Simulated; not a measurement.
# B on the N site in AlN: how the atoms around it move

B on the N site in AlN, a crystal with space group F4̄3m: neutral, in a supercell of 54 atoms. The atoms were relaxed with r²SCAN.

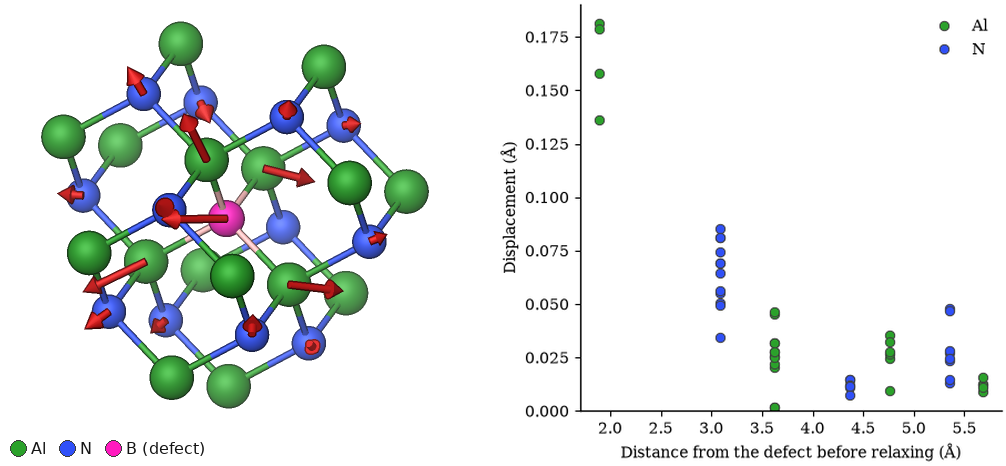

Left: the surroundings of the defect before relaxing, with arrows 8 times as long as the displacements. Right: how far each other atom moves.

The nearest neighbours of the B atom are four Al. Their distance from it grows from 1.89 to 2.03 Å on average. They don't all do so alike: afterwards they lie between 1.96 and 2.10 Å away. B itself leaves the site's centre by 0.19 Å. The largest displacement of another atom is 0.18 Å; beyond 4.6 Å, half the shortest distance between a defect and its periodic image, no atom moves by more than 0.05 Å.

Run time: 2.1 min on 4 threads of Arm Neoverse V1, shared host (relaxation of atoms, r2SCAN, Al27BN26, 54 atoms, k-mesh 1×1×1, cutoff 500 eV).
